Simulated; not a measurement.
# Counting the atoms in a cell of LaN

LaN, tetragonal, space group P4/nmm (No. 129); a = 4.390 Å and c = 3.613 Å. Cell and atoms were relaxed with PBEsol.

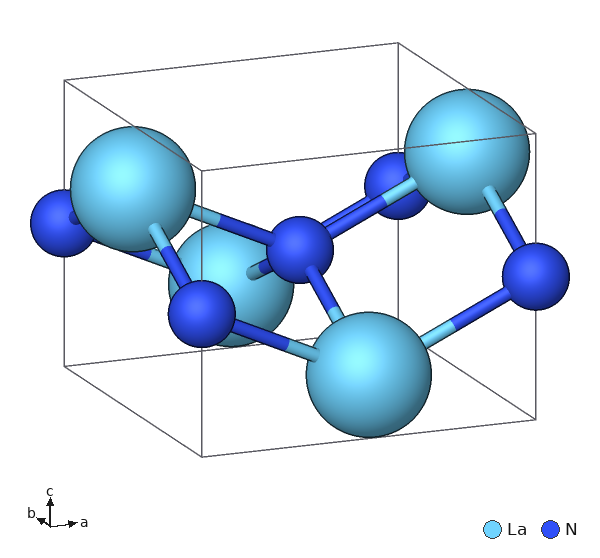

An atom on a face belongs half to this cell, one on an edge a quarter and one at a corner an eighth, since the neighbouring cells share it. That gives:

| element | place | drawn | share of each | atoms |
| --- | --- | --- | --- | --- |
| La | on a face | 4 | 1/2 | 2 |
| N | on an edge | 4 | 1/4 | 1 |
| N | inside | 1 | 1 | 1 |

So the cell holds 2 La and 2 N, which is two formula units of LaN.

Its volume is 69.61 Å³ and the atoms in it weigh 305.82 u, so the density is 305.82 × 1.6605 / 69.61 = 7.30 g/cm³.

The structure was constructed for the calculation and doesn't come from an experiment.

Run time: 9.3 s on 4 threads of Arm Neoverse N1, shared host (cell relaxation, PBEsol, LaN, 4 atoms, k-mesh 6×6×8, cutoff 420 eV).
